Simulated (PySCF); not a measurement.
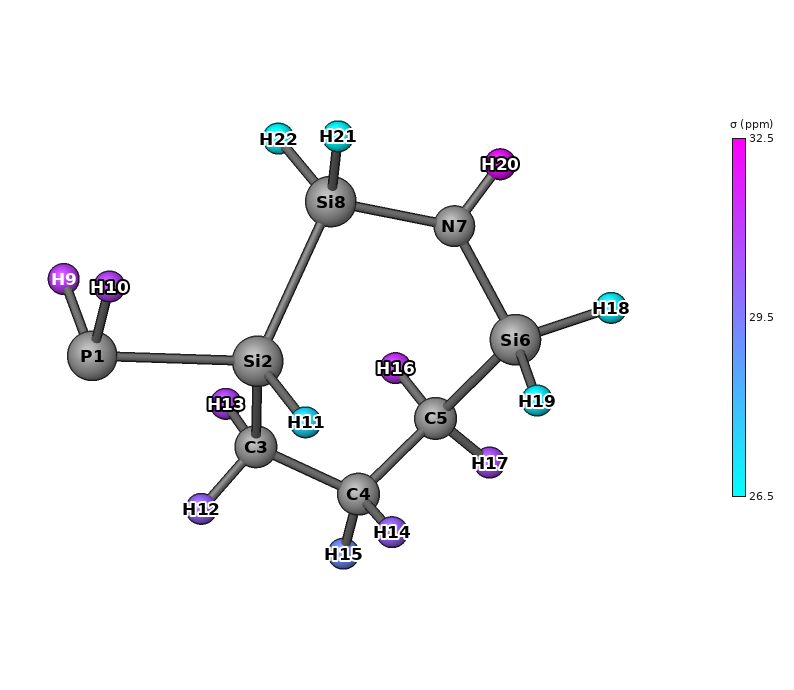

Atoms are coloured by their isotropic NMR shieldings (H only, the others grey). The geometry was computed by an optimisation with GFN2-xTB. No frequency run is at hand to confirm it as a minimum. Method: GIAO PBE0/pcSseg-1 NMR shielding, non-relativistic, gas phase (PySCF 2.14.0).

Which H atom is the most shielded (lowest chemical shift)?

Answer. H20 (32.03 ppm).

Which H atom is the least shielded (highest chemical shift)?

Answer. H22 (26.62 ppm).

How wide is the range of H shifts?

Answer. 5.41 ppm.

Give the isotropic NMR shieldings of the H atoms atom by atom.

| atom | σ (ppm) |
| --- | --- |
| H9 | 31.00 |
| H10 | 30.88 |
| H11 | 27.30 |
| H12 | 30.08 |
| H13 | 30.83 |
| H14 | 30.13 |
| H15 | 29.21 |
| H16 | 31.22 |
| H17 | 30.54 |
| H18 | 26.87 |
| H19 | 26.84 |
| H20 | 32.03 |
| H21 | 26.64 |
| H22 | 26.62 |

The geometry is semi-empirical. Around P, Si such bond lengths and angles can be off by a tenth of an ångström or more and by several degrees, and values that hang on the shape move with them.

The PBE0/pcSseg-1 NMR shielding run behind this (22 atoms in its input) took 1.7 min of wall time on one thread of Arm Neoverse N1, with a peak memory of 1.1 GiB. The host was shared with other jobs, which can slow a run.
